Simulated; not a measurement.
# HF (hydrogen fluoride): CAM-B3LYP/cc-pVDZ

Aim: the electronic atomisation energy of HF (hydrogen fluoride) at CAM-B3LYP/cc-pVDZ, from 3 runs. 

The calculation is run with an electronic-structure code.

57 further runs of the same task are left out: 1 that didn't finish, 56 set aside as unsound or not needed.

**1. The molecule**

HF: 2 atoms, total charge 0, spin state singlet. SMILES: `F`. The shape is that of a PBE0-D4/def2-TZVP optimisation.

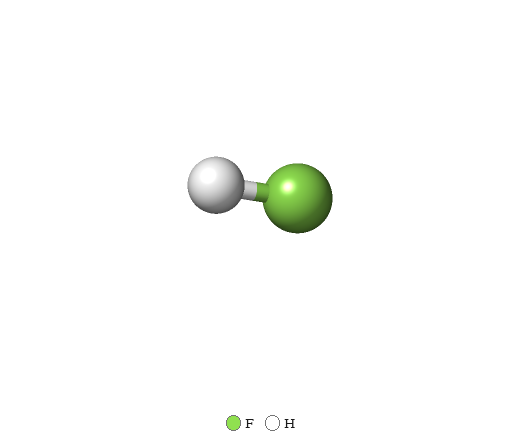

Viewed from a chosen angle; fluorine green, hydrogen white.

**2. The energy at CAM-B3LYP/cc-pVDZ**

in.yaml reads:

```yaml
crystal:
  periodic: [false, false, false]
  atoms:
    - {symbol: F, position_ang: [-0.390000, 0.144600, -0.196400]}
    - {symbol: H, position_ang: [0.390000, -0.144600, 0.196400]}
basis:
  gaussian:
    orbitals: cc-pVDZ
hamiltonian:
  xc: {name: CAM-B3LYP}
accuracy: high
```

Run with:

```
dft run in.yaml --threads 1 --pin off --max-ram 2610MiB --events-out events.jsonl --progress --plain --runs-dir runs
```

Output:

```text
Warning: RAYON_NUM_THREADS=1 ignored (pool sized by the plan → 1); use --threads N
Functional definition: CAM-B3LYP
  name "CAM-B3LYP"
  parameter alpha = 0.19
  parameter beta = 0.46
  parameter omega = 0.33/bohr
  parameter ac = 0.81
  exchange = (1 - alpha - beta)*b88_x + beta*b88_x_sr(omega) + alpha*exact_x + beta*exact_x_lr(omega)
  correlation = (1 - ac)*vwn5_c + ac*lyp_c
301 factors; integrals over basis functions are off by at most 3.4e-9 eV
99 factors; integrals over basis functions are off by at most 2.3e-9 eV
mean field evaluation 1: about -2731.0526 eV, gradient 2.9e1 eV
mean field evaluation 2: about -2731.0146 eV, gradient 3.1e1 eV
mean field evaluation 4: about -2732.2792 eV, gradient 6.9e-1 eV
mean field evaluation 8: about -2732.2791 eV, gradient 9.1e-4 eV
mean field evaluation 16: about -2732.2791 eV, gradient 1.4e-8 eV
mean field -2732.27909767 eV, -100.4094048340 hartree, gradient 1.4e-8 eV, S^2 0.000000; 0 other end points of the search recorded, 0 dependent functions left out
reference -2732.27910500 eV, -100.4094051034 hartree; 5, 5 occupied and 14, 14 virtual orbitals, 301 factors
Total energy: -2732.27910500 eV, -100.4094051034 hartree
```

Wall time 0.34 s (1 thread of Arm Neoverse V2, shared host).

**3. The F atom, same level**

run.yaml reads:

```yaml
basis:
  gaussian:
    orbitals: cc-pVDZ
crystal:
  periodic: [false, false, false]
  atoms:
    - symbol: F
      position_ang: [0.000000, 0.000000, 0.000000]
magnetization:
  spin_polarized: true
  initial_magnetization: 1
hamiltonian:
  xc: {name: CAM-B3LYP}
accuracy: high
```

Run the same way, it converges to -99.70249 Eh (log not shown).

**4. The H atom, same level**

molecule.yaml reads:

```yaml
crystal:
  periodic: [false, false, false]
  atoms:
    - {symbol: H, position_ang: [0.000000, 0.000000, 0.000000]}
basis:
  gaussian:
    orbitals: cc-pVDZ
hamiltonian:
  xc: {name: CAM-B3LYP}
magnetization:
  spin_polarized: true
  initial_magnetization: 1
accuracy: high
```

Run the same way, it converges to -0.49789 Eh (log not shown).

**5. What came out**

Level: CAM-B3LYP/cc-pVDZ.

| quantity | value |
| --- | --- |
| molecule: total energy | -100.40941 Eh |
| F atom: total energy | -99.70249 Eh |
| F atom: ⟨S²⟩ | 0.751 |
| H atom: total energy | -0.49789 Eh |
| H atom: ⟨S²⟩ | 0.750 |
| electronic atomisation energy | 5.688 eV |

**Reading.** Taking the molecule apart into free atoms costs 5.69 eV (549 kJ/mol), before zero-point energy and without spin-orbit coupling.
